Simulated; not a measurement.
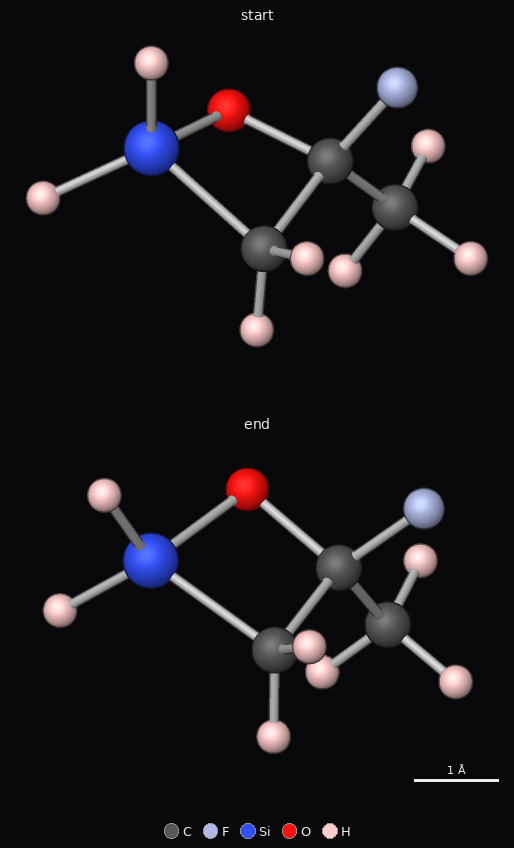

The structure of C₃H₇FOSi before (top) and after (bottom) a relaxation, at one scale.

The picture is a ball-and-stick view, seen at a tilt.

The run prepares the start of a later molecular dynamics calculation, from a guessed geometry.

Theory: RKS PBE0/STO-3G.

Input file:
```yaml
crystal:
  periodic: [false, false, false]
  atoms:
    - { symbol: C, position_ang: [-1.551, -0.183, -0.7795] }
    - { symbol: C, position_ang: [-0.4364, -0.4009, 0.149] }
    - { symbol: F, position_ang: [-0.9127, -1.1317, 1.1839] }
    - { symbol: C, position_ang: [0.4475, 0.8885, 0.5448] }
    - { symbol: Si, position_ang: [1.8302, -0.2454, 0.2498] }
    - { symbol: O, position_ang: [0.6512, -1.0517, -0.5638] }
    - { symbol: H, position_ang: [-2.0214, -1.0799, -1.1129] }
    - { symbol: H, position_ang: [-1.2436, 0.4285, -1.6905] }
    - { symbol: H, position_ang: [-2.3713, 0.4648, -0.2462] }
    - { symbol: H, position_ang: [0.2154, 1.223, 1.5957] }
    - { symbol: H, position_ang: [0.2819, 1.7191, -0.1237] }
    - { symbol: H, position_ang: [2.8859, 0.3056, -0.627] }
    - { symbol: H, position_ang: [2.2447, -0.9717, 1.4352] }
basis:
  gaussian: { orbitals: STO-3G }
hamiltonian:
  xc: pbe0
relax:
  f_tol: 0.02
  max_steps: 40
```

Launched with:
```bash
dft run input.yaml --threads 1 --pin off --max-ram 2048MiB --backend cpu --events-out ev --progress --plain --runs-dir out
```

What changed between the two?

Answer. The energy falls by 91.3 kJ/mol in 10 geometry steps. The largest force component goes from 4.8 to 0.0073 eV/Å. The largest move after the best rigid fit is that of H13, 0.63 Å. Largest moves by element: H 0.63 Å, O 0.49 Å, F 0.36 Å, C 0.20 Å, Si 0.06 Å. Near-neighbour distances that change, for instance: Si5–O6 1.644 → 1.744 Å, C1–C2 1.467 → 1.566 Å, C1–H9 1.173 → 1.098 Å, C4–Si5 1.812 → 1.861 Å. Among the angles between lasting bonds that change: H12–Si5–H13 117.8° → 109.0°, C4–C2–O6 93.9° → 100.5°, C4–Si5–H13 113.5° → 118.3°. Among other motions, torsion angles change about C2–O6 by about 25°, Si5–O6 by about 20°, C4–Si5 by about 20°.

Limits of the set-up: STO-3G is a minimal basis, so the numbers are rough.

The PBE0/STO-3G relaxation behind this (13 atoms in its input) took 29 s on one thread of Intel Xeon Platinum 8488C (Sapphire Rapids), with a peak memory of 0.17 GiB. The host was shared, and the program was a development build.
